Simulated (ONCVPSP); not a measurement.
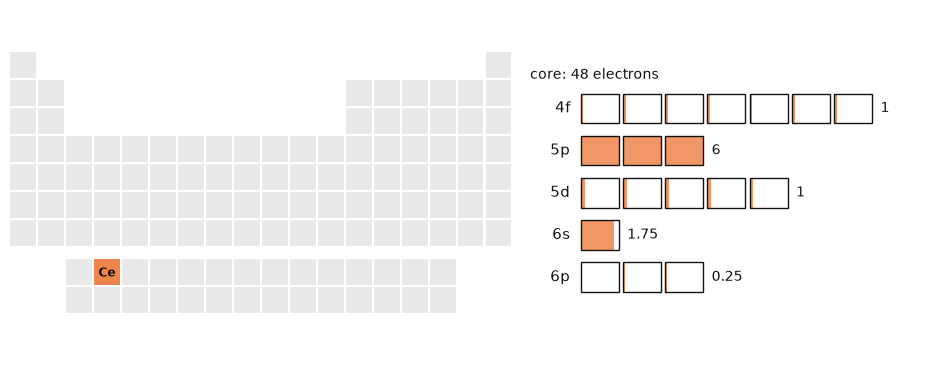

Left, the place of cerium in the periodic table; right, the valence shells of the reference configuration: a box for each of the 2l + 1 orbitals, shaded by the share of the shell that is filled, with the electron count at the right.

Ce: pseudopotential generation

- system: cerium (Ce, Z = 58), core [Kr] 4d10 5s2, reference valence 4f1 5p6 5d1 6s1.75 6p0.25, valence charge 10.
- method: ONCV potential, PBE, scalar-relativistic, made with ONCVPSP 4.0.1

### Input
```
# ATOM AND REFERENCE CONFIGURATION
# atsym  z   nc   nv     iexc    psfile
  Ce 58.00   10    5        4      upf
#
#   n    l    f
    1    0    2.00
    2    0    2.00
    2    1    6.00
    3    0    2.00
    3    1    6.00
    3    2   10.00
    4    0    2.00
    4    1    6.00
    4    2   10.00
    5    0    2.00
    4    3    1.00
    5    1    6.00
    5    2    1.00
    6    0    1.75
    6    1    0.25
#
# PSEUDOPOTENTIAL AND OPTIMIZATION
# lmax
    3
#
#   l,   rc,      ep,       ncon, nbas, qcut
    0    3.30    0.00    4    7    1.60
    1    2.45    0.00    4    7    4.50
    2    2.50    0.00    4    7    3.60
    3    1.80    0.00    4    9   11.40
#
# LOCAL POTENTIAL
# lloc, lpopt,  rc(5),   dvloc0
    4    5    1.50    1.00
#
# VANDERBILT-KLEINMAN-BYLANDER PROJECTORs
# l, nproj, debl
    0    3    0.50
    1    2    1.90
    2    2    3.40
    3    2    2.80
#
# MODEL CORE CHARGE
# icmod, fcfact, rcfact
    0    0.00    0.00
#
# LOG DERIVATIVE ANALYSIS
# epsh1, epsh2, depsh
   -2.00    5.00    0.02
#
# OUTPUT GRID
# rlmax, drl
    6.00    0.01
#
# TEST CONFIGURATIONS
# ncnf
    4
# nvcnf
#   n    l    f
    5
    4    3    1.00
    5    1    6.00
    5    2    1.00
    6    0    2.00
    6    1    0.00
#
    5
    4    3    1.00
    5    1    6.00
    5    2    1.00
    6    0    1.00
    6    1    0.00
#
    5
    4    3    1.00
    5    1    6.00
    5    2    1.00
    6    0    0.00
    6    1    0.00
#
    5
    4    3    1.00
    5    1    5.00
    5    2    1.00
    6    0    2.00
    6    1    0.00
#
```

Command:
```bash
oncvpsp.x < Ce.dat > Ce.out
```

### The program's output (extracts)
```
ONCVPSP  (Optimized Norm-Conservinng Vanderbilt PSeudopotential)
scalar-relativistic version 4.0.1

#   n    l    f        energy (Ha)
    1    0    2.00    -1.4799520E+03
    2    0    2.00    -2.3696998E+02
    2    1    6.00    -2.1222292E+02
    3    0    2.00    -5.1036285E+01
    3    1    6.00    -4.3167003E+01
    3    2   10.00    -3.1992639E+01
    4    0    2.00    -1.0335605E+01
    4    1    6.00    -7.7670974E+00
    4    2   10.00    -4.0710054E+00
    5    0    2.00    -1.5024258E+00
    4    3    1.00    -2.0844710E-01
    5    1    6.00    -8.6414556E-01
    5    2    1.00    -1.2101479E-01
    6    0    1.75    -1.4372029E-01
    6    1    0.25    -5.4682456E-02

Reference configufation results
  iterations    27
  all-electron total energy (Ha)   -8.86043429D+03

Begin loop to  construct optimized pseudo wave functions
and semi-local pseudopoentials for all angular momenta

   Wellstate for l =  0  n =  7
     eigenvalue =   0.3563
     asymptotic potential =   0.8563
     half-point radius =  6.7791

   Wellstate for l =  0  n =  8
     eigenvalue =   0.8563
     asymptotic potential =   1.3563
     half-point radius =  7.2485

Calculating optimized projector #   1

 for l=   0

    Fraction of norm inside rc  0.247407
    Optimizing pswf for qcut=   1.60 a_B^-1,  ecut=   1.28 Ha
    Residual kinetic energy error=  1.79D-03 Ha

    Energy error per electron        Cutoff
         Ha          eV             Ha
         0.01000     0.27211        0.74
         0.00100     0.02721        1.66
         0.00010     0.00272        4.24
         0.00001     0.00027        7.60

Calculating optimized projector #   2

 for l=   0

    Fraction of norm inside rc  0.259998
    Optimizing pswf for qcut=   1.60 a_B^-1,  ecut=   1.28 Ha
    Residual kinetic energy error=  2.90D-02 Ha

    Energy error per electron        Cutoff
         Ha          eV             Ha
         0.01000     0.27211        2.09
         0.00100     0.02721       12.58
         0.00010     0.00272       15.87
         0.00001     0.00027       19.23

Calculating optimized projector #   3

 for l=   0

    Fraction of norm inside rc  0.164088
    Optimizing pswf for qcut=   1.60 a_B^-1,  ecut=   1.28 Ha
    Residual kinetic energy error=  1.19D-01 Ha

    Energy error per electron        Cutoff
         Ha          eV             Ha
         0.01000     0.27211        3.15
         0.00100     0.02721       10.34
         0.00010     0.00272       20.55
         0.00001     0.00027       24.44

Calculating optimized projector #   1

 for l=   1

    Fraction of norm inside rc  0.875857
    Optimizing pswf for qcut=   4.49 a_B^-1,  ecut=  10.09 Ha
    Residual kinetic energy error=  3.62D-05 Ha

    Energy error per electron        Cutoff
         Ha          eV             Ha
         0.01000     0.27211        3.79
         0.00100     0.02721        5.20
         0.00010     0.00272        8.64
         0.00001     0.00027       21.30

Calculating optimized projector #   2

 for l=   1

    Fraction of norm inside rc  0.031373
    Optimizing pswf for qcut=   4.49 a_B^-1,  ecut=  10.09 Ha
    Residual kinetic energy error=  1.42D-05 Ha

    Energy error per electron        Cutoff
         Ha          eV             Ha
         0.01000     0.27211        2.62
         0.00100     0.02721        4.02
         0.00010     0.00272        6.06
         0.00001     0.00027       11.04

   Wellstate for l =  2  n =  8
     eigenvalue =   3.2790
     asymptotic potential =   3.7790
     half-point radius =  4.4972

Calculating optimized projector #   1

 for l=   2

    Fraction of norm inside rc  0.442769
    Optimizing pswf for qcut=   3.59 a_B^-1,  ecut=   6.45 Ha
    Residual kinetic energy error=  5.18D-04 Ha

    Energy error per electron        Cutoff
         Ha          eV             Ha
         0.01000     0.27211        4.40
         0.00100     0.02721        6.01
         0.00010     0.00272       10.54
         0.00001     0.00027       23.01

Calculating optimized projector #   2

 for l=   2

    Fraction of norm inside rc  0.167948
    Optimizing pswf for qcut=   3.59 a_B^-1,  ecut=   6.45 Ha
    Residual kinetic energy error=  3.00D-02 Ha

    Energy error per electron        Cutoff
         Ha          eV             Ha
         0.01000     0.27211        6.93
         0.00100     0.02721        8.46
         0.00010     0.00272       17.17
         0.00001     0.00027       27.07

   Wellstate for l =  3  n =  6
     eigenvalue =   2.5916
     asymptotic potential =   3.0916
     half-point radius =  3.2688

Calculating optimized projector #   1

 for l=   3

    Fraction of norm inside rc  0.880289
    Optimizing pswf for qcut=  11.40 a_B^-1,  ecut=  65.00 Ha
    Residual kinetic energy error=  3.74D-07 Ha

    Energy error per electron        Cutoff
         Ha          eV             Ha
         0.01000     0.27211       40.01
         0.00100     0.02721       46.53
         0.00010     0.00272       51.65
         0.00001     0.00027       56.27

Calculating optimized projector #   2

 for l=   3

    Fraction of norm inside rc  0.216557
    Optimizing pswf for qcut=  11.40 a_B^-1,  ecut=  65.00 Ha
    Residual kinetic energy error=  5.97D-07 Ha

    Energy error per electron        Cutoff
         Ha          eV             Ha
         0.01000     0.27211       43.12
         0.00100     0.02721       50.36
         0.00010     0.00272       56.04
         0.00001     0.00027       60.30

Construct Vanderbilt / Kleinmman-Bylander projectors

B matrix Hermiticity error, ll=   0
   1   2    1.6524E-05
   1   3   -3.1797E-05
   2   3    2.0004E-05

  Orthonormal projector coefficients -8.4746E+00  5.0321E+00  6.1208E-01

B matrix Hermiticity error, ll=   1
   1   2    3.4302E-05

  Orthonormal projector coefficients  4.4294E+00  6.7501E-01

B matrix Hermiticity error, ll=   2
   1   2    1.3875E-04

  Orthonormal projector coefficients  3.7036E+00  5.9482E-01

B matrix Hermiticity error, ll=   3
   1   2   -3.6441E-04

  Orthonormal projector coefficients -1.1746E+01 -3.8419E+00

Pseudoatom total energy  -25.090463

Diagnostic tests using Vanderbilt-Kleinman-Bylander pseudopotentials
  1 or more projectors used as specified by nproj input data

   l    rcore       rmatch      e in        delta e   norm test  slope test

   0   3.3006736   3.4008892  -0.1437203  -0.0000001   1.0000135   1.0000095
   0   3.3006736   3.4008892   0.3562797   0.0000007   1.0000788   1.0000788
   0   3.3006736   3.4008892   0.8562797  -0.0000001   1.0001154   1.0001154

   1   2.4620764   2.5368304  -0.8641456  -0.0000007   1.0000768   1.0000808
   1   2.4620764   2.5368304  -0.0546825   0.0000008   1.0000253   1.0000227

   2   2.5066602   2.5827678  -0.1210148   0.0000004   1.0000189   1.0000221
   2   2.5066602   2.5827678   3.2789852   0.0000466   1.0001526   1.0001526

   3   1.8038754   1.8586449  -0.2084471   0.0000000   1.0001525   1.0001532
   3   1.8038754   1.8586449   2.5915529   0.0000594   1.0001385   1.0001385

 Testing for bound ghosts
   n   l    E NL Schr. Eq   E Basis Diag.   E Cutoff

       0                       -3.424076     23.85  WARNING - GHOST(-)
       0                       -1.414814     23.85  WARNING - GHOST(-)
   1   0       -0.143720       -0.141911     23.85

   2   1       -0.864146       -0.864143     36.90
   3   1       -0.054682       -0.000376     36.90

   3   2       -0.121014       -0.117575     40.96

   4   3       -0.208447       -0.207914    151.85

 Testing for highly-localized positive-energy ghosts
       l    <radius>/rc     E Basis Diag.   E Cutoff

       0        0.473818        3.325246     23.85  WARNING - GHOST(+)

Test configuration 0

   n   l     f        eae           eps        diff
   1   0  2.0000-1479.95195119
   2   0  2.0000 -236.96997862
   2   1  6.0000 -212.22292322
   3   0  2.0000  -51.03628541
   3   1  6.0000  -43.16700346
   3   2 10.0000  -31.99263867
   4   0  2.0000  -10.33560540
   4   1  6.0000   -7.76709738
   4   2 10.0000   -4.07100543
   5   0  2.0000   -1.50242575
   4   3  1.0000   -0.20844710   -0.20844707    3.87D-08
   5   1  6.0000   -0.86414556   -0.86414627   -7.04D-07
   5   2  1.0000   -0.12101479   -0.12101436    4.26D-07
   6   0  1.7500   -0.14372029   -0.14372034   -5.05D-08
   6   1  0.2500   -0.05468246   -0.05468167    7.89D-07

    Total energies and differences
      AE_ref= -8.86043429D+03  AE_tst= -8.86043429D+03  dif=  0.00D+00
      PS_ref= -2.50904628D+01  PS_tst= -2.50904628D+01  dif=  2.13D-14
      PSP excitation error= -2.13D-14

Test configuration 1

   n   l     f        eae           eps        diff
   1   0  2.0000-1479.94110866
   2   0  2.0000 -236.95921040
   2   1  6.0000 -212.21215917
   3   0  2.0000  -51.02550606
   3   1  6.0000  -43.15622483
   3   2 10.0000  -31.98186178
   4   0  2.0000  -10.32482030
   4   1  6.0000   -7.75631720
   4   2 10.0000   -4.06023881
   5   0  2.0000   -1.49165757
   4   3  1.0000   -0.19776557   -0.19912127   -1.36D-03
   5   1  6.0000   -0.85351103   -0.85415260   -6.42D-04
   5   2  1.0000   -0.11241853   -0.11259361   -1.75D-04
   6   0  2.0000   -0.13761889   -0.13758695    3.19D-05

    Total energies and differences
      AE_ref= -8.86043429D+03  AE_tst= -8.86045642D+03  dif= -2.21D-02
      PS_ref= -2.50904628D+01  PS_tst= -2.51125921D+01  dif= -2.21D-02
      PSP excitation error= -1.93D-06

Test configuration 2

   n   l     f        eae           eps        diff
   1   0  2.0000-1480.16007880
   2   0  2.0000 -237.17727305
   2   1  6.0000 -212.43027002
   3   0  2.0000  -51.24341272
   3   1  6.0000  -43.37413539
   3   2 10.0000  -32.19975493
   4   0  2.0000  -10.54259113
   4   1  6.0000   -7.97405561
   4   2 10.0000   -4.27786647
   5   0  2.0000   -1.70862914
   4   3  1.0000   -0.41470364   -0.41166135    3.04D-03
   5   1  6.0000   -1.06993806   -1.06848537    1.45D-03
   5   2  1.0000   -0.31469321   -0.31412237    5.71D-04
   6   0  1.0000   -0.31201117   -0.31193825    7.29D-05

    Total energies and differences
      AE_ref= -8.86043429D+03  AE_tst= -8.86023334D+03  dif=  2.01D-01
      PS_ref= -2.50904628D+01  PS_tst= -2.48894773D+01  dif=  2.01D-01
      PSP excitation error= -3.25D-05

Test configuration 3

   n   l     f        eae           eps        diff
   1   0  2.0000-1480.41747061
   2   0  2.0000 -237.43339831
   2   1  6.0000 -212.68646148
   3   0  2.0000  -51.49912321
   3   1  6.0000  -43.62985240
   3   2 10.0000  -32.45548012
   4   0  2.0000  -10.79787533
   4   1  6.0000   -8.22927087
   4   2 10.0000   -4.53288251
   5   0  2.0000   -1.96141576
   4   3  1.0000   -0.66805954   -0.65750872    1.06D-02
   5   1  6.0000   -1.32058656   -1.31540504    5.18D-03
   5   2  1.0000   -0.54588356   -0.54329032    2.59D-03

    Total energies and differences
      AE_ref= -8.86043429D+03  AE_tst= -8.85982612D+03  dif=  6.08D-01
      PS_ref= -2.50904628D+01  PS_tst= -2.44826857D+01  dif=  6.08D-01
      PSP excitation error=  3.93D-04

Test configuration 4

   n   l     f        eae           eps        diff
   1   0  2.0000-1480.36184588
   2   0  2.0000 -237.37241552
   2   1  6.0000 -212.62625840
   3   0  2.0000  -51.43381774
   3   1  6.0000  -43.56464957
   3   2 10.0000  -32.39050230
   4   0  2.0000  -10.72912410
   4   1  6.0000   -8.16036881
   4   2 10.0000   -4.46320550
   5   0  2.0000   -1.86005818
   4   3  1.0000   -0.58595543   -0.60190498   -1.59D-02
   5   1  5.0000   -1.20512756   -1.21375152   -8.62D-03
   5   2  1.0000   -0.40431174   -0.40694193   -2.63D-03
   6   0  2.0000   -0.36064653   -0.35797747    2.67D-03

    Total energies and differences
      AE_ref= -8.86043429D+03  AE_tst= -8.85943256D+03  dif=  1.00D+00
      PS_ref= -2.50904628D+01  PS_tst= -2.40835824D+01  dif=  1.01D+00
      PSP excitation error= -5.15D-03
```

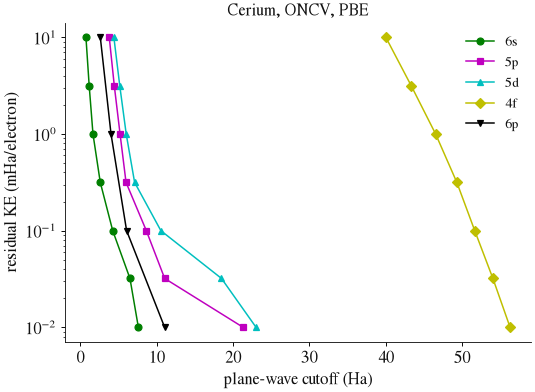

Residual kinetic energy of the pseudo-waves (the first of each channel, and further valence shells) beyond the plane-wave cutoff, as the generator prints it.

- Hardest wave at 1 mHa per electron: 4f, with rc = 1.80 bohr and qcut = 11.4 1/bohr. The optimisation minimises, but can't always remove, the kinetic energy above qcut²/2 = 65.0 Ha, and a larger rc would as a rule soften the wave at some cost in transferability.
- Cutoffs for 1 mHa per electron: 4f: 47 Ha; 5d: 6.0 Ha; 5p: 5.2 Ha; 6p: 4.0 Ha; 6s: 1.7 Ha.
- Cutoffs for the occupied states: 47 Ha for 1 mHa and 52 Ha for 0.1 mHa per electron. The first is set by 4f. The potential isn't sound: its ghost test gives GHOST(-) flagged for s at -93.2 eV, s at -38.5 eV; GHOST(+) flagged for s at 90.5 eV.

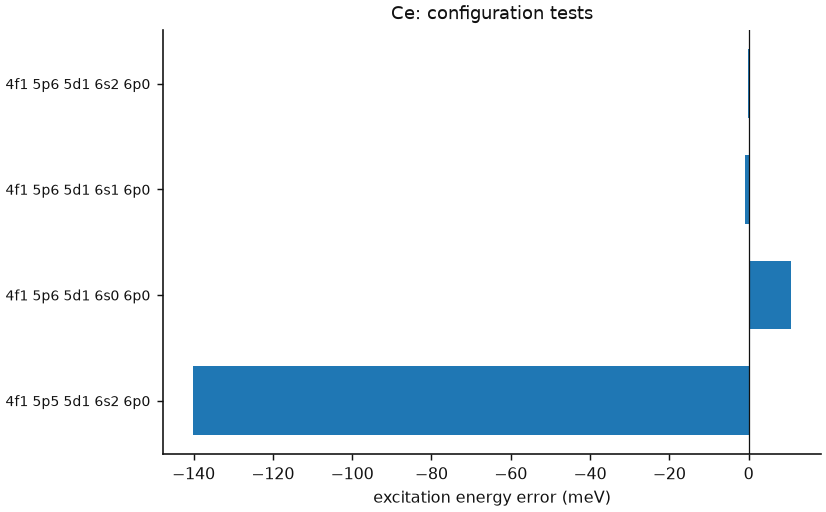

Errors, all-electron minus pseudo, of the energies of valence configurations relative to the unpolarised reference 4f1 5p6 5d1 6s1.75 6p0.25.

- Worst configuration: 4f1 5p5 5d1 6s2 6p0 (charge +1): the error is -140 meV on an all-electron energy of +27.26 eV relative to the reference, or 0.51 %.
- Errors in meV: 4f1 5p6 5d1 6s2 6p0: -0.1; 4f1 5p6 5d1 6s1 6p0: -0.9; 4f1 5p6 5d1 6s0 6p0: +11; 4f1 5p5 5d1 6s2 6p0: -140.
- Configurations within 10 meV and within 50 meV: 2 and 3 of 4.

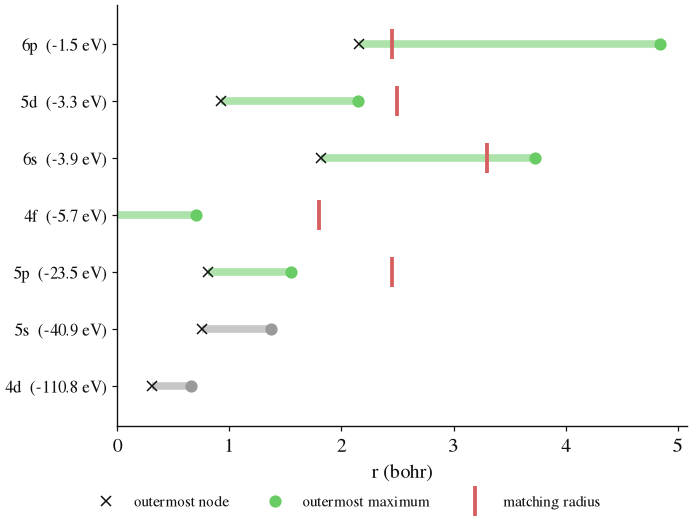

Outer shells of the all-electron reference atom: each bar runs from the outermost node (or the nucleus) to the outermost maximum of u(r); the tick is the radius chosen for the pseudo-wave. Shells without a tick have no pseudo-wave of their own. Levels, nodes and maxima are from ld1.x, scalar-relativistic.

- Radii against the shells: 5p: 2.45 bohr, outside the maximum; 4f: 1.80 bohr, outside the maximum; 6s: 3.30 bohr, between node and maximum; 5d: 2.50 bohr, outside the maximum; 6p: 2.45 bohr, between node and maximum.

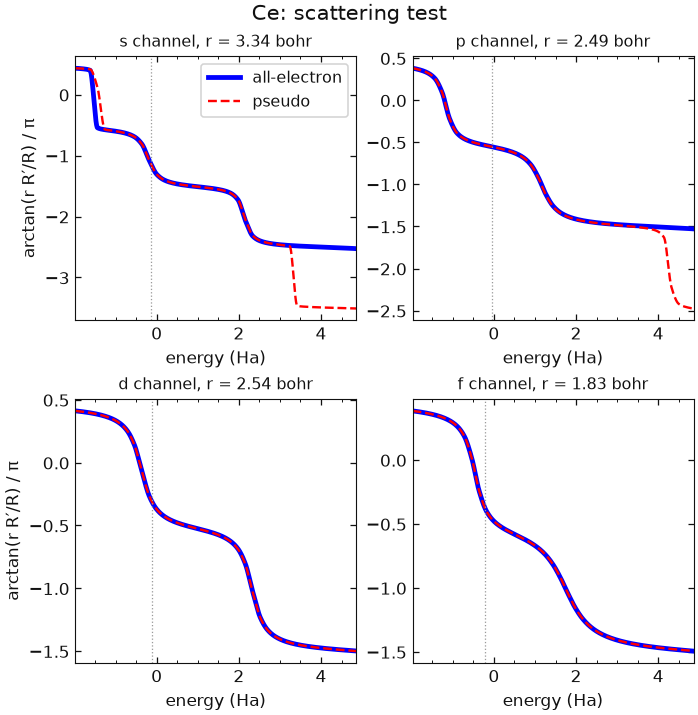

Unwrapped phase arctan(r R′/R) in units of π against energy, all-electron (solid) and pseudo (dashed); the pseudo phase is matched to the all-electron one at the reference energy. Here R(r) is the radial function. A near-vertical step is a level narrower than the spacing of the points behind the curves. The dotted line marks the reference energy of the channel.

- Range over which the phases agree within 0.05 rad: s: between about -1.3 and 3.2 Ha; p: up to about 3.5 Ha; d: over the whole range drawn; f: over the whole range drawn.
- Ghost states: Going away from the reference energies, the phases part by more than π/2 in: s at about 3.3 Ha (above its reference energy, pseudo phase lower, at the flagged ghost); s at about -1.4 Ha (below its reference energy, pseudo phase higher, at the flagged ghost); p at about 4.3 Ha (above its reference energy, pseudo phase lower). Such a step is either a state that only one of the two atoms has or an ordinary level shifted in energy. The separate test gives: GHOST(-) flagged for s at -93.2 eV, s at -38.5 eV; GHOST(+) flagged for s at 90.5 eV.

### Key numbers

- outcome: generated, with a ghost state
- cutoffs needed: 47 Ha and 52 Ha (the cutoffs at which the residual kinetic energy of the hardest occupied pseudo-wave falls to 1 and 0.1 mHa per electron)
- ghost test: GHOST(-) flagged for s at -93.2 eV, s at -38.5 eV; GHOST(+) flagged for s at 90.5 eV
- largest excitation error: -140 meV (all-electron minus pseudo) for 4f1 5p5 5d1 6s2 6p0, out of 4 test configurations
- clearest signs, in the scattering phases, of states that the all-electron atom lacks: s near 3.3 Ha
- range over which the phases arctan(r R′/R) at the test radius agree within 0.05 rad (a looser test near the poles than one of phase shifts): s: between about -1.3 and 3.2 Ha; p: up to about 3.5 Ha; d: over the whole range computed; f: over the whole range computed
- hardware: 1 CPU thread, shared host
- wall time: 7.5 s

### Notes

The potential has a bound ghost state, so it can't be used as it stands. The scattering phases part by more than π/2 and stay apart in p from about 4.3 Ha: a level there is either far displaced or one that only the pseudo-atom has.
